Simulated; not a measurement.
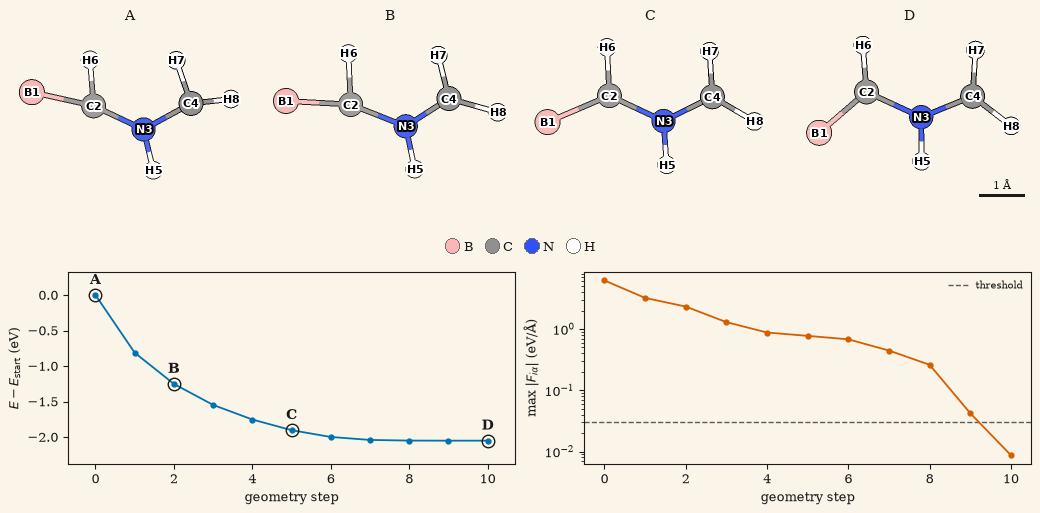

Frames of a relaxation of C$_{2}$H$_{4}$BN, marked on the history of the run. The picture is a ball-and-stick view, seen at a tilt.



Method: RKS PBE-D4/def2-SVP. (force threshold 0.03 eV/Å; at most 250 steps)

**What happens along the run?**

The atom that moves furthest after the best rigid fit is B1 (1.15 Å). Largest moves by element: B 1.15 Å, H 0.75 Å, C 0.39 Å, N 0.29 Å. Near-neighbour distances that change, for instance: B1–H6 1.586 → 2.363 Å, N3–C4 1.460 → 1.320 Å, C2–N3 1.271 → 1.367 Å, B1–C2 1.463 → 1.509 Å. Among the angles between lasting bonds that change: B1–C2–H6 76.1° → 128.9°, B1–C2–N3 153.4° → 114.8°, H7–C4–H8 110.4° → 122.0°. The energy falls by 2.051 eV in 10 geometry steps. The largest force component goes from 6.2 to 0.0087 eV/Å. Cost: 17 s on 2 threads of Intel Xeon Platinum 8175M @ 2.50GHz, with other jobs on the host. From step 0 to 2: H8 moves most (0.38 Å), energy −1.252 eV. From step 2 to 5: B1 moves most (0.58 Å), energy −0.651 eV. From step 5 to 10: B1 moves most (0.41 Å), energy −0.148 eV.

```
step  E − E(0), eV  largest force component, eV/Å
   0        0.0000                         6.2069
   1       -0.8127                         3.2241
   2       -1.2522                         2.3265
   3       -1.5478                         1.2965
   4       -1.7534                         0.8776
   5       -1.9035                         0.7742
   6       -1.9992                         0.6793
   7       -2.0410                         0.4453
   8       -2.0501                         0.2609
   9       -2.0513                         0.0422
  10       -2.0514                         0.0087
```
